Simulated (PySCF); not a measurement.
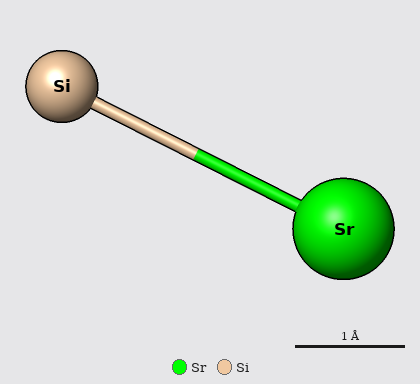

A diatomic species, drawn at its M06/def2-TZVPP (UKS) bond length. Charge 0, triplet. Singly occupied orbitals: π↑↑. Program: PySCF 2.14.0; Sr def2-TZVPP with ECP28, Si def2-TZVPP; scalar-relativistic core potentials.

Give the equilibrium distance, the harmonic wavenumber and the dissociation energy to ground-configuration atoms with HSE06/def2-TZVPP (UKS); M06/def2-TZVPP (UKS); PBE/def2-TZVPP (UKS); PBE0/def2-TZVPP (UKS).

The species is SrSi.

| level | r_e (Å) | ω_e (cm⁻¹) | D_e (eV) |
| --- | --- | --- | --- |
| HSE06/def2-TZVPP (UKS) | 2.930 | 230 | 1.64 |
| M06/def2-TZVPP (UKS) | 2.911 | 236 | 1.38 |
| PBE/def2-TZVPP (UKS) | 2.923 | 230 | 1.74 |
| PBE0/def2-TZVPP (UKS) | 2.930 | 230 | 1.65 |

The determinant isn't a pure spin state (⟨S²⟩ up to 2.58).
